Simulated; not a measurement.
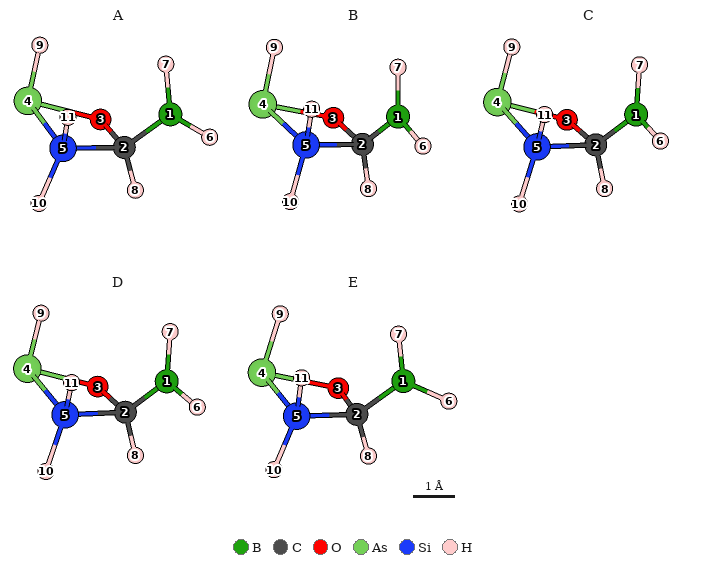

5 geometries from one relaxation of CH$_{6}$AsBOSi (coarse preliminary run), in shuffled order. The picture is a ball-and-stick view, seen at a tilt.

The start comes from a force field.

Level of theory: RKS PBE-D4/def2-SVP. (force threshold 0.03 eV/Å; at most 200 steps)

Put them in the order of the run, from the start to the converged end.

E, A, D, C, B. They are steps 0, 2, 4, 5, 11, at +21.2 kcal/mol, +4.51 kcal/mol, +1.72 kcal/mol, +0.98 kcal/mol relative to the last. Over 11 geometry steps the energy falls by 21.2 kcal/mol. Largest force component: 2.4 eV/Å at the start, 0.024 eV/Å at the end. The largest move after the best rigid fit is that of H6, 0.95 Å. By element the largest moves are H 0.95 Å, C 0.38 Å, O 0.27 Å, Si 0.25 Å, B 0.16 Å, As 0.10 Å. Some distances before and after: B1–Si5 2.806 → 2.409 Å, C2–Si5 1.869 → 2.044 Å, As4–Si5 2.276 → 2.421 Å, O3–As4 1.970 → 1.866 Å. Among the angles between lasting bonds that change: B1–C2–Si5 111.0° → 83.9°, B1–C2–O3 108.9° → 125.5°, H10–Si5–H11 122.0° → 109.5°. The run took 12 s on 4 threads of INTEL XEON PLATINUM 8581C @ 2.30GHz, with other jobs on the host.

Hardware used: 4 threads of Intel Xeon Platinum 8581C. The machine was shared, and the program was a development build.
